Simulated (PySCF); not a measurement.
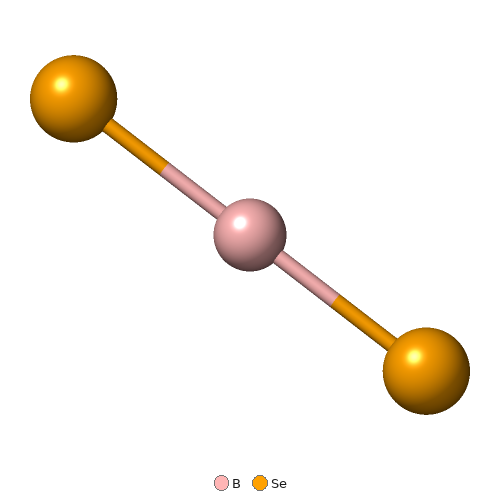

The picture shows a molecular structure as a ball-and-stick model.

Charge −1, singlet. Computed geometry: PBE0/def2-TZVPD optimisation.

Description:

It has 3 atoms: 1 boron and 2 selenium (BSe₂⁻). SMILES: `[Se]=[B-]=[Se]`. The point group is D∞h. All atoms lie on one line. Coordination: 1 B linear.

The parts below concern this one geometry. Atoms keep their numbers from picture to picture.

## Charges

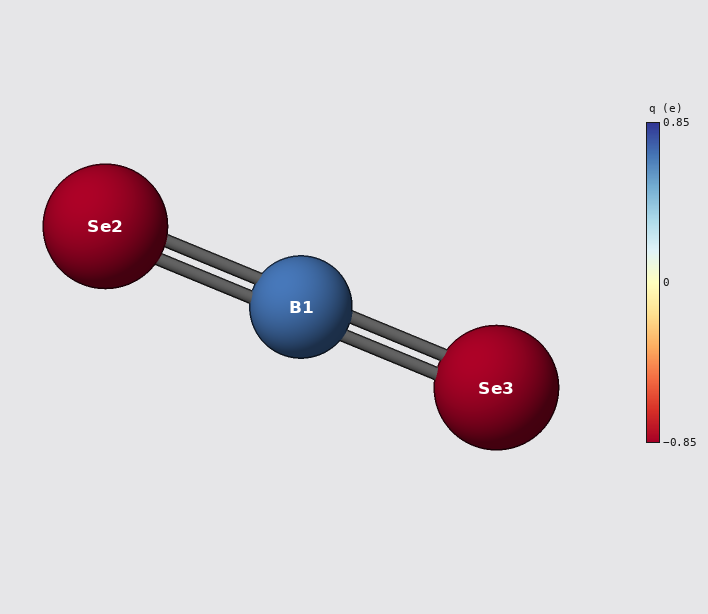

Atoms are coloured by their atomic polar tensor charges. Method: RKS-based PBE0, B def2-TZVPD, Se def2-TZVPD; non-relativistic; density fitting (PySCF 2.14.0).

List the atomic polar tensor charges.

| atom | value (e) |
| --- | --- |
| B1 | 0.68 |
| Se2 | −0.84 |
| Se3 | −0.84 |

## Electronic properties

Method: RKS-based PBE0, B def2-TZVPD, Se def2-TZVPD; non-relativistic; density fitting (PySCF 2.14.0).

Computed properties:

- HOMO energy (Kohn–Sham orbital): −1.70 eV
- mean static polarisability: 98.3 bohr³
- ideal-gas entropy at 298 K (rigid rotor, harmonic): 265.8 J/(mol K)
- harmonic zero-point energy: 12.5 kJ/mol

## Vibrations

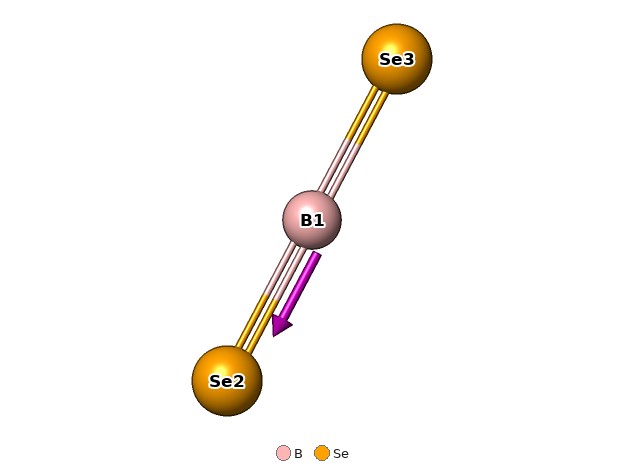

The arrows show one normal mode. Harmonic vibrations computed with RKS-based PBE0, B def2-TZVPD, Se def2-TZVPD; non-relativistic; density fitting (PySCF 2.14.0) at a stationary point of the same level.

**Describe the motion.**

Mostly out-of-phase stretching of 2 B–Se bonds.

**Estimate its harmonic wavenumber.**

1157 cm⁻¹, symmetry σu+ in D∞h, infrared intensity 645 km/mol; it is mode 4 of 4 counted from the lowest.

Run time: the PySCF run behind this (3 atoms in its input) took 17 s of wall time on 4 threads (processor not recorded).
